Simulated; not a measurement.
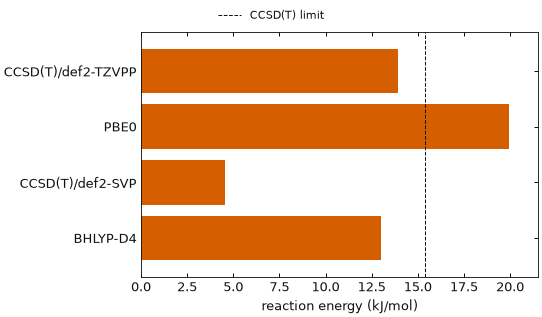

Electronic reaction energy of CH₈AlBSi₂ ([AlH2][CH]1[SiH2]B1[SiH3]) + CH₆BN (CBN) → CH₇AlBN (CB[NH][AlH2]) + CH₇BSi₂ ([SiH3]B1C[SiH2]1) (SMILES in brackets) at several levels (functionals in def2-TZVPP unless a basis is named), isolated molecules at PBE0-D4 triple-zeta geometries, minima by their frequencies, no zero-point or thermal terms. The line is frozen-core CCSD(T) at the basis limit (MP2 extrapolated from triple and quadruple zeta, plus CCSD(T) less MP2 in a smaller set). No dispersion term is added to PBE0. The distance of CCSD(T)/def2-TZVPP and CCSD(T)/def2-SVP to the limit includes basis error.

Which level comes closest to the line (CCSD(T) limit), and which misses most?

Answer. Closest CCSD(T)/def2-TZVPP (13.9 kJ/mol), against 15.4 kJ/mol; farthest CCSD(T)/def2-SVP (4.5 kJ/mol).

Give the values.

Answer.
```tsv
level	kJ/mol	less CCSD(T) limit
CCSD(T)/def2-TZVPP	13.9	−1.4
PBE0	19.9	4.5
CCSD(T)/def2-SVP	4.5	−10.9
BHLYP-D4	13.0	−2.4
CCSD(T) limit	15.4	0.0
```

Note: one conformer of each flexible molecule.
